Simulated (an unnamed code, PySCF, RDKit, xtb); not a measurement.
# CH10N2OSi2: ranking a sample of isomers

Which of a sample of isomers of CH10N2OSi2 is the most stable in the gas at 298.15 K, and what are its properties? The sample is small against all isomers, and the most stable one of this formula need not be in it.

The funnel: GFN2-xTB relaxations, single points with a density functional, relaxations at PBE-D3(BJ)/def2-SVP, harmonic vibrations (at GFN2-xTB), and a last energy at a higher level. All values are calculated.

## 1. Candidates

Isomers were taken from a list of plausible structures; this is a sample, not all of them. That gives 11 candidates.

```
label                SMILES     spin
 c005    CO[Si@H](N)N[SiH3]  singlet
 c143    CN[Si@H](O)N[SiH3]  singlet
 c441     CO[SiH2][SiH](N)N  singlet
 c442    CO[Si@H](N)[SiH2]N  singlet
 c612    CN[Si@H](N)O[SiH3]  singlet
 c776    N[Si](N)(O)C[SiH3]  singlet
 c784    CN[Si@H](O)[SiH2]N  singlet
 c808  CN([SiH3])[Si@H](N)O  singlet
 c936    C[Si](N)(N)O[SiH3]  singlet
 c949    CO[Si](N)(N)[SiH3]  singlet
 c951      CN[SiH2]N[SiH2]O  singlet
```

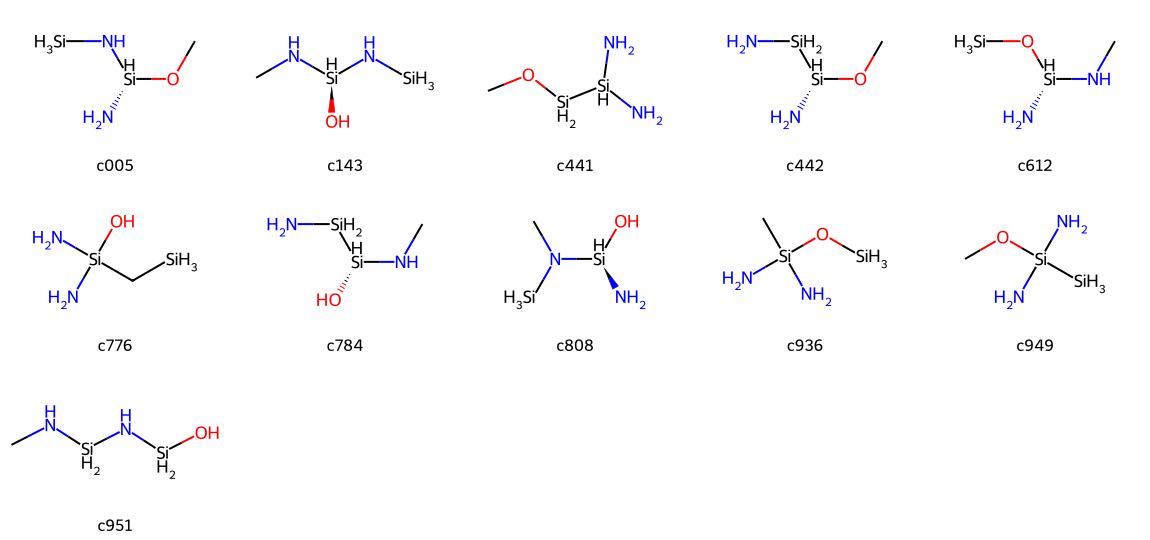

Structural formulas of the candidates.

Candidates are built by distance geometry, with a force field where one applies, in up to four conformers (letters a to d).

## 2. Search with GFN2-xTB

All 42 starts are relaxed the same way. One of them, c951d (taken from a list of plausible isomers, embedded by distance geometry and MMFF94), in full:

start.xyz

```xyz
16
c951d
C      1.697430     0.490964    -1.246634
N      0.596100    -0.234611    -0.687158
N     -1.560385    -0.583429     0.739769
O     -2.439415     0.489675    -1.484587
Si    -0.043915     0.021668     0.873418
Si    -2.680194     0.552464     0.133540
H      1.899933     0.186252    -2.265971
H      1.517112     1.574708    -1.253224
H      2.627868     0.286909    -0.690944
H      0.814829    -1.243369    -0.754315
H      0.736013    -0.857665     1.812339
H      0.053046     1.427318     1.176989
H     -1.553269    -1.415766     0.136880
H     -2.472445     1.890768     0.727601
H     -4.017280     0.007288     0.440003
H     -1.547379     0.424645    -1.759476
```

Command:

```sh
$ xtb start.xyz --gfn 2 --opt
```

Output (excerpt; [...] marks lines left out):

```text
* xtb version 6.7.1
[...]
          :  # basis functions                  46          :
[...]
          :  # electrons                        38          :
[...]
          :  Hamiltonian                  GFN2-xTB          :
[...]
          :  net charge                          0          :
          :  unpaired electrons                  0          :
[...]
   *** convergence criteria satisfied after 13 iterations ***
[...]
   *** GEOMETRY OPTIMIZATION CONVERGED AFTER 40 ITERATIONS ***
[...]
   *** convergence criteria satisfied after 3 iterations ***
[...]
         ::                     SUMMARY                     ::
         :::::::::::::::::::::::::::::::::::::::::::::::::::::
         :: total energy             -20.729621903735 Eh    ::
         :: gradient norm              0.000897552687 Eh/a0 ::
         :: HOMO-LUMO gap              5.444393732392 eV    ::
         ::.................................................::
         :: SCC energy               -20.941233125527 Eh    ::
         :: -> isotropic ES            0.073734979365 Eh    ::
         :: -> anisotropic ES          0.005222818402 Eh    ::
         :: -> anisotropic XC          0.003468977084 Eh    ::
         :: -> dispersion             -0.011555965307 Eh    ::
         :: repulsion energy           0.211611221792 Eh    ::
         :: add. restraining           0.000000000000 Eh    ::
         :: total charge              -0.000000000000 e     ::
         :::::::::::::::::::::::::::::::::::::::::::::::::::::
[...]
        19        2.0000           -0.3688473             -10.0368 (HOMO)
        20                         -0.1687695              -4.5925 (LUMO)
[...]
          | TOTAL ENERGY              -20.729621903735 Eh   |
          | GRADIENT NORM               0.000897552687 Eh/α |
          | HOMO-LUMO GAP               5.444393732392 eV   |
           -------------------------------------------------
[...]
```

## 3. What the search left

42 of the 42 relaxations converged; 1 ended on a minimum already found. 41 distinct structures remain, the lowest 22 here:

```
label  start          SMILES after     spin  energy (kcal/mol)
c612a  drawn    CN[Si@H](N)O[SiH3]  singlet                0.0
c612b  drawn    CN[Si@H](N)O[SiH3]  singlet                0.2
c612d  drawn    CN[Si@H](N)O[SiH3]  singlet                0.4
c612c  drawn    CN[Si@H](N)O[SiH3]  singlet                1.1
c936b  drawn    C[Si](N)(N)O[SiH3]  singlet                7.9
c936a  drawn    C[Si](N)(N)O[SiH3]  singlet                8.1
c936c  drawn    C[Si](N)(N)O[SiH3]  singlet                8.7
c951d  drawn      CN[SiH2]N[SiH2]O  singlet               14.5
c951c  drawn      CN[SiH2]N[SiH2]O  singlet               15.5
c951a  drawn      CN[SiH2]N[SiH2]O  singlet               16.4
c143a  drawn    CN[Si@H](O)N[SiH3]  singlet               17.8
c143d  drawn    CN[Si@H](O)N[SiH3]  singlet               18.1
c143c  drawn    CN[Si@H](O)N[SiH3]  singlet               18.2
c951b  drawn      CN[SiH2]N[SiH2]O  singlet               18.7
c143b  drawn    CN[Si@H](O)N[SiH3]  singlet               20.4
c808c  drawn  CN([SiH3])[Si@H](N)O  singlet               22.0
c808d  drawn  CN([SiH3])[Si@H](N)O  singlet               22.2
c808b  drawn  CN([SiH3])[Si@H](N)O  singlet               22.5
c808a  drawn  CN([SiH3])[Si@H](N)O  singlet               22.8
c005c  drawn    CO[Si@H](N)N[SiH3]  singlet               23.6
c005b  drawn    CO[Si@H](N)N[SiH3]  singlet               24.0
c005a  drawn    CO[Si@H](N)N[SiH3]  singlet               24.4
```

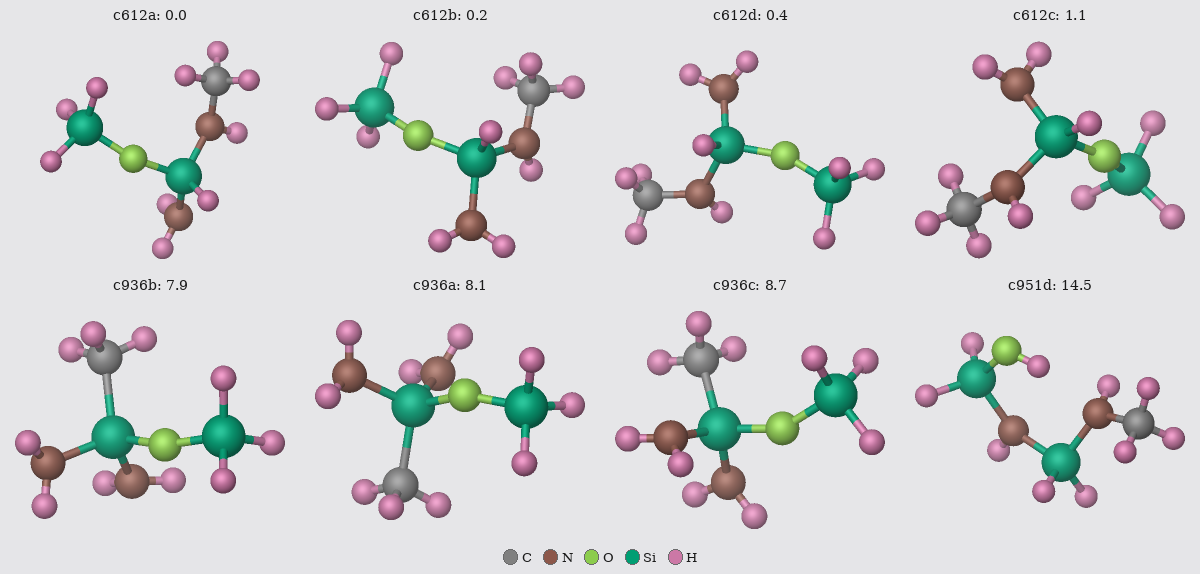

The 8 lowest minima that did not fall apart, with their GFN2-xTB energies in kcal/mol.

## 4. Screening with a density functional

A choice of the minima (the low ones first, few conformers of a pattern, up to a cap) and the lowest that fell apart get a single point at r2SCAN-D4/def2-SVP on the tight-binding geometry, and one at HF/STO-3G for comparison. The lowest singlets are also tried as triplets at the same geometry (label ending in t). Within 30 kcal/mol but not screened, among others: c612d, c612c, c936c, c951a, c143c, c951b, c143b, c808b, c808a, c005a. The first, c612a:

input.yaml

```yaml
basis:
  gaussian: {orbitals: def2-SVP}
crystal:
  periodic: [false, false, false]
  atoms:
    - {symbol: C, position_ang: [-2.157271, 1.368148, -0.923408]}
    - {symbol: N, position_ang: [-2.200078, 0.635700, 0.318715]}
    - {symbol: N, position_ang: [-1.786313, -1.313953, 2.150102]}
    - {symbol: O, position_ang: [-0.294763, -1.188381, -0.268289]}
    - {symbol: Si, position_ang: [-1.743353, -1.014155, 0.456270]}
    - {symbol: Si, position_ang: [1.175730, -0.805276, -0.804015]}
    - {symbol: H, position_ang: [-3.059136, 1.226659, -1.530519]}
    - {symbol: H, position_ang: [-1.300793, 1.023538, -1.498148]}
    - {symbol: H, position_ang: [-2.038677, 2.435891, -0.725401]}
    - {symbol: H, position_ang: [-2.959801, 0.940459, 0.907246]}
    - {symbol: H, position_ang: [-2.549924, -2.042712, -0.194819]}
    - {symbol: H, position_ang: [-1.407409, -0.615458, 2.768964]}
    - {symbol: H, position_ang: [-1.511973, -2.228622, 2.465031]}
    - {symbol: H, position_ang: [1.921997, -2.062559, -0.780883]}
    - {symbol: H, position_ang: [1.029604, -0.279505, -2.163959]}
    - {symbol: H, position_ang: [1.781030, 0.198435, 0.073744]}
hamiltonian: {xc: {name: r2SCAN}, dispersion: d4}
scf: {lower_state_search: off}
```

Command:

```sh
$ dft run input.yaml --threads 4 --pin off --max-ram 7830MiB --events-out events.jsonl --progress --plain --runs-dir runs
```

Output (excerpt; [...] marks lines left out):

```text
Warning: RAYON_NUM_THREADS=4 ignored (pool sized by the plan → 4); use --threads N
Functional definition: r2SCAN
  name "r2SCAN"
[...]
1617 factors; their error is unknown
[...]
mean field -21971.12254779 eV, -807.4238610697 hartree, gradient 8.8e-6 eV, S^2 0.000000; 0 other end points of the search recorded, 0 dependent functions left out
reference -21971.12256094 eV, -807.4238615527 hartree; 33, 33 occupied and 109, 109 virtual orbitals, 1617 factors
Total energy: -21971.22513005 eV, -807.4276308982 hartree
Checks for a lower state left out: stability, starts, cluster_reference, orbital_swaps, neighbouring_geometries, increment
```

It took 2.2 s on 4 threads of Arm Neoverse V1, shared host; peak memory 0.19 GiB.

Relative energies in kcal/mol, each column from its lowest structure that stays in one piece:

```
 label                SMILES     spin  GFN2-xTB  HF/STO-3G  r2SCAN-D4/def2-SVP
 c936b    C[Si](N)(N)O[SiH3]  singlet       7.9        1.8                 0.0
 c936a    C[Si](N)(N)O[SiH3]  singlet       8.1        0.0                 0.8
 c612a    CN[Si@H](N)O[SiH3]  singlet       0.0       16.2                18.8
 c612b    CN[Si@H](N)O[SiH3]  singlet       0.2       16.1                19.7
 c951d      CN[SiH2]N[SiH2]O  singlet      14.5       20.4                29.5
 c808c  CN([SiH3])[Si@H](N)O  singlet      22.0       19.7                29.8
 c808d  CN([SiH3])[Si@H](N)O  singlet      22.2       19.4                30.6
 c143d    CN[Si@H](O)N[SiH3]  singlet      18.1       19.3                30.7
 c143a    CN[Si@H](O)N[SiH3]  singlet      17.8       19.0                31.2
 c005c    CO[Si@H](N)N[SiH3]  singlet      23.6       13.5                32.3
 c005b    CO[Si@H](N)N[SiH3]  singlet      24.0       16.0                34.2
 c951c      CN[SiH2]N[SiH2]O  singlet      15.5       23.7                35.2
c936bt    C[Si](N)(N)O[SiH3]  triplet         –          –               151.0
c612at    CN[Si@H](N)O[SiH3]  triplet         –          –               163.2
```

Measured from c936b, GFN2-xTB misplaces c951c by 28 kcal/mol against r2SCAN-D4/def2-SVP, so minima dropped on its energies alone could hide the lowest isomer.

## 5. Third filter: density-functional geometries

3 candidates are relaxed at PBE-D3(BJ)/def2-SVP (chosen among the lowest in one piece, one conformer a pattern). The first, c936b:

input.yaml

```yaml
crystal:
  periodic: [false, false, false]
  atoms:
    - symbol: C
      position_ang: [0.321312, 1.827560, 0.664754]
    - symbol: "N"
      position_ang: [1.919951, -0.500307, 1.455251]
    - symbol: N
      position_ang: [-0.767833, -0.929690, 1.615645]
    - symbol: O
      position_ang: [0.263873, -0.620703, -0.817484]
    - symbol: Si
      position_ang: [0.425654, -0.068267, 0.713301]
    - symbol: Si
      position_ang: [-0.201068, -0.783275, -2.349260]
    - symbol: H
      position_ang: [0.403823, 2.251912, 1.659927]
    - symbol: H
      position_ang: [1.113874, 2.254725, 0.058798]
    - symbol: H
      position_ang: [-0.623106, 2.155724, 0.240345]
    - symbol: H
      position_ang: [2.766781, -0.083218, 1.106168]
    - symbol: H
      position_ang: [2.073543, -1.476038, 1.651882]
    - symbol: H
      position_ang: [-0.835346, -0.739172, 2.601323]
    - symbol: H
      position_ang: [-1.688209, -1.008874, 1.214805]
    - symbol: H
      position_ang: [0.176143, 0.431758, -3.076681]
    - symbol: H
      position_ang: [-1.654397, -0.967459, -2.381283]
    - symbol: H
      position_ang: [0.510976, -1.958881, -2.847725]
basis:
  gaussian:
    orbitals: def2-SVP
hamiltonian:
  xc: pbe
  dispersion: d3bj
scf:
  lower_state_search: "off"
relax:
  f_tol: 0.006
```

Command:

```sh
$ dft run input.yaml --threads 4 --pin off --max-ram 7830MiB --events-out events.jsonl --progress --plain --runs-dir runs
```

Output (excerpt; [...] marks lines left out):

```text
Warning: RAYON_NUM_THREADS=4 ignored (pool sized by the plan → 4); use --threads N
[...]
Functional definition: PBE
  name "PBE"
[...]
1617 factors; their error is unknown
[...]
mean field -21960.63778100 eV, -807.0385529970 hartree, gradient 2.8e-7 eV, S^2 0.000000; 0 other end points of the search recorded, 0 dependent functions left out
[...]
reference -21960.63782770 eV, -807.0385547129 hartree; 33, 33 occupied and 109, 109 virtual orbitals, 1617 factors
[...]
Atom 12 at    -1.598305    -1.349750     1.695622 Å, force     0.000538    -0.000350     0.000713 eV/Å
Atom 13 at     1.505158    -0.363111    -2.596652 Å, force    -0.001686    -0.001509     0.000407 eV/Å
Atom 14 at    -0.777132     0.472911    -2.821948 Å, force     0.000470    -0.002147     0.000542 eV/Å
Atom 15 at    -0.330916    -1.922107    -3.041190 Å, force     0.000331     0.000846     0.000212 eV/Å
Dipole moment:     0.083925     0.133141     0.211766 e Å
Checks for a lower state left out: stability, starts, cluster_reference, orbital_swaps, neighbouring_geometries, increment
```

It took 100 s on 4 threads of Arm Neoverse V1, shared host; peak memory 0.19 GiB.

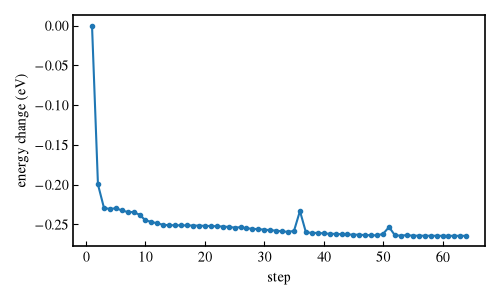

Energy along the run, all evaluated steps.

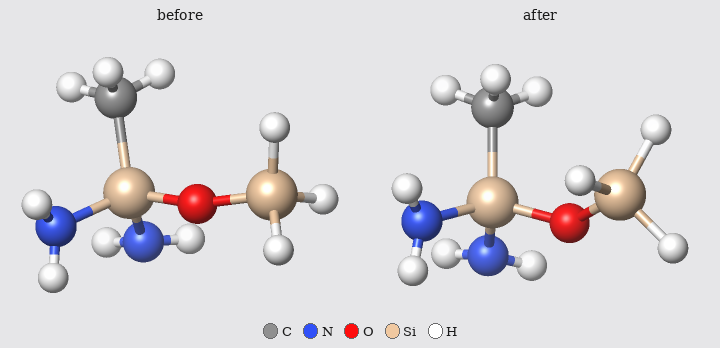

Before and after, at one scale.

After the run. Bond lengths: C1–Si5 1.884 Å, N2–Si5 1.731 Å, N3–Si5 1.731 Å, O4–Si5 1.695 Å, O4–Si6 1.666 Å, C1–H7 1.109 Å, C1–H8 1.111 Å, C1–H9 1.109 Å, N2–H10 1.022 Å, N2–H11 1.023 Å, N3–H12 1.021 Å, N3–H13 1.022 Å, Si6–H14 1.510 Å, Si6–H15 1.508 Å, Si6–H16 1.502 Å. Some angles: C1–Si5–N2 106.8°, C1–Si5–N3 118.9°, C1–Si5–O4 107.0°, N2–Si5–N3 106.3°, N2–Si5–O4 116.4°, N3–Si5–O4 102.0°, Si5–O4–Si6 137.1°, Si5–C1–H7 111.5°, Si5–C1–H8 111.6°, Si5–C1–H9 110.5°.

## 6. The relaxed candidates

```
label     spin  r2SCAN-D4/def2-SVP (kcal/mol)  PBE-D3(BJ)/def2-SVP, relaxed (kcal/mol)   time
c936b  singlet                            0.0                                      0.0  100 s
c612a  singlet                           18.8                                     16.2   40 s
c951d  singlet                           29.5                                     25.4   18 s
```

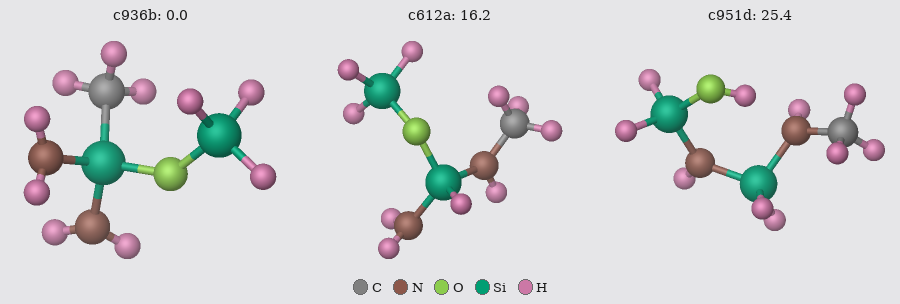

The relaxed structures, with energies at PBE-D3(BJ)/def2-SVP in kcal/mol.

## 7. Harmonic analysis of the finalists

The lowest few in one piece go on as finalists. In this search the thermal terms come from GFN2-xTB at its own nearest minimum. The first, c936b:

start.xyz

```xyz
16
c936b
C     -0.036667     1.680374     0.564955
N      1.929811    -0.346664     1.239572
N     -0.656852    -1.041873     1.945367
O     -0.190851    -0.913392    -0.673792
Si     0.271424    -0.165862     0.775993
Si     0.056578    -0.672100    -2.303333
H      0.144566     2.233408     1.508697
H      0.622912     2.118439    -0.214258
H     -1.084316     1.866634     0.252901
H      2.645262     0.266421     0.843969
H      2.298704    -1.286945     1.400696
H     -0.593405    -0.790588     2.933166
H     -1.598305    -1.349750     1.695622
H      1.505158    -0.363111    -2.596652
H     -0.777132     0.472911    -2.821948
H     -0.330916    -1.922107    -3.041190
```

Command:

```sh
$ xtb start.xyz --gfn 2 --ohess tight
```

Output (excerpt; [...] marks lines left out):

```text
[...]
         ::                     SUMMARY                     ::
         :::::::::::::::::::::::::::::::::::::::::::::::::::::
         :: total energy             -20.740194320271 Eh    ::
         :: gradient norm              0.000249317738 Eh/a0 ::
         :: HOMO-LUMO gap              5.557124063228 eV    ::
         ::.................................................::
         :: SCC energy               -20.969574081784 Eh    ::
         :: -> isotropic ES            0.075812553866 Eh    ::
         :: -> anisotropic ES          0.006917200970 Eh    ::
         :: -> anisotropic XC          0.006957557529 Eh    ::
         :: -> dispersion             -0.011065593870 Eh    ::
         :: repulsion energy           0.229379761513 Eh    ::
         :: add. restraining           0.000000000000 Eh    ::
         :: total charge               0.000000000000 e     ::
         :::::::::::::::::::::::::::::::::::::::::::::::::::::
[...]
          | TOTAL ENERGY              -20.740194320279 Eh   |
          | TOTAL ENTHALPY            -20.611237113881 Eh   |
          | TOTAL FREE ENERGY         -20.660991912231 Eh   |
          | GRADIENT NORM               0.000249364052 Eh/α |
[...]
```

## 8. Thermal terms of the finalists

As xtb prints them, at 298.15 K, with its own treatment of low modes:

```
label              SMILES     spin  lowest mode (cm⁻¹)  zero-point (kcal/mol)  G − E (kcal/mol)
c936b  C[Si](N)(N)O[SiH3]  singlet                  17                   73.0              49.7
c612a  CN[Si@H](N)O[SiH3]  singlet                 34i                   72.7              50.5
c951d    CN[SiH2]N[SiH2]O  singlet                  53                   72.9              51.0
```

c612a keeps an imaginary mode, a small one that points to a nearly free motion; the harmonic terms are rough for it.

## 9. Energies at the top level

Each finalist gets a single point at CCSD(T)/def2-SVP + MP2/def2-TZVPP - MP2/def2-SVP.

c936b, CCSD(T)/def2-SVP:

input.yaml

```yaml
basis:
  gaussian:
    orbitals: def2-SVP
crystal:
  periodic: [false, false, false]
  atoms:
    - symbol: C
      position_ang: [-0.036667, 1.680374, 0.564955]
    - symbol: N
      position_ang: [1.929811, -0.346664, 1.239572]
    - symbol: N
      position_ang: [-0.656852, -1.041873, 1.945367]
    - symbol: O
      position_ang: [-0.190851, -0.913392, -0.673792]
    - symbol: Si
      position_ang: [0.271424, -0.165862, 0.775993]
    - symbol: Si
      position_ang: [0.056578, -0.672100, -2.303333]
    - symbol: H
      position_ang: [0.144566, 2.233408, 1.508697]
    - symbol: H
      position_ang: [0.622912, 2.118439, -0.214258]
    - symbol: H
      position_ang: [-1.084316, 1.866634, 0.252901]
    - symbol: H
      position_ang: [2.645262, 0.266421, 0.843969]
    - symbol: H
      position_ang: [2.298704, -1.286945, 1.400696]
    - symbol: H
      position_ang: [-0.593405, -0.790588, 2.933166]
    - symbol: H
      position_ang: [-1.598305, -1.349750, 1.695622]
    - symbol: H
      position_ang: [1.505158, -0.363111, -2.596652]
    - symbol: H
      position_ang: [-0.777132, 0.472911, -2.821948]
    - symbol: H
      position_ang: [-0.330916, -1.922107, -3.041190]
correlation:
  method: ccsd_t
  frozen_orbitals: {H: 0, "N": 1, O: 1, Si: 5, C: 1}
```

Command:

```sh
$ dft run input.yaml --threads 4 --pin off --max-ram 7830MiB --events-out events.jsonl --progress --plain --runs-dir runs
```

Output (excerpt; [...] marks lines left out):

```text
Warning: RAYON_NUM_THREADS=4 ignored (pool sized by the plan → 4); use --threads N
Functional definition: HF
  name "HF"
[...]
1411 factors; integrals over basis functions are off by at most 1.3e-3 eV
[...]
mean field -21908.68623542 eV, -805.1293689108 hartree, gradient 9.7e-7 eV, S^2 0.000000; 0 other end points of the search recorded, 0 dependent functions left out
14 core orbitals not correlated: weight in the atoms' cores, before any rotation towards them, 1.000 or more for the frozen orbitals, at most 0.000 for the correlated occupied ones
reference -21908.68623542 eV, -805.1293689108 hartree; 19, 19 occupied and 109, 109 virtual orbitals, 1411 factors
second order -23.58265006 eV of doubles, -0.00000000 eV of singles
cycle   1  -24.63036664 eV  change    -1.0e0 eV  update   1.1e-1
[...]
cycle   8  -25.39683236 eV  change    3.2e-5 eV  update   3.8e-5
perturbative correction -0.63750912 eV, -0.0234280280 hartree
Total energy: -21934.72057690 eV, -806.0861133134 hartree
```

Wall time 27 s (4 threads of Arm Neoverse V1, shared host); peak memory 1.1 GiB.

## 10. c936b at MP2/def2-TZVPP

Changes to input.yaml since step 9:

```diff
@@ -1,4 +1 @@
-basis:
-  gaussian:
-    orbitals: def2-SVP
 crystal:
@@ -8,3 +5,3 @@
       position_ang: [-0.036667, 1.680374, 0.564955]
-    - symbol: N
+    - symbol: "N"
       position_ang: [1.929811, -0.346664, 1.239572]
@@ -38,4 +35,4 @@
       position_ang: [-0.330916, -1.922107, -3.041190]
-correlation:
-  method: ccsd_t
-  frozen_orbitals: {H: 0, "N": 1, O: 1, Si: 5, C: 1}
+basis:
+  gaussian: {orbitals: def2-TZVPP}
+correlation: {method: mp2, frozen_orbitals: {H: 0, "N": 1, O: 1, Si: 5, C: 1}}
```

Command:

```sh
$ dft run input.yaml --threads 4 --pin off --max-ram 7830MiB --events-out events.jsonl --progress --plain --runs-dir runs
```

Output (excerpt; [...] marks lines left out):

```text
Warning: RAYON_NUM_THREADS=4 ignored (pool sized by the plan → 4); use --threads N
[... 2 set-up lines as earlier in the session ...]
[...]
2011 factors; integrals over basis functions are off by at most 1.1e-3 eV
[...]
mean field -21922.17127429 eV, -805.6249349487 hartree, gradient 1.7e-6 eV, S^2 0.000000; 0 other end points of the search recorded, 0 dependent functions left out
14 core orbitals not correlated: weight in the atoms' cores, before any rotation towards them, 1.000 or more for the frozen orbitals, at most 0.000 for the correlated occupied ones
reference -21922.17127429 eV, -805.6249349487 hartree; 19, 19 occupied and 315, 315 virtual orbitals, 2011 factors
second order -29.72879820 eV of doubles, -0.00000000 eV of singles
Total energy: -21951.90007249 eV, -806.7174481317 hartree
```

It took 12 s on 4 threads of Arm Neoverse V1, shared host; peak memory 1.2 GiB.

[end of part 1 of 2]
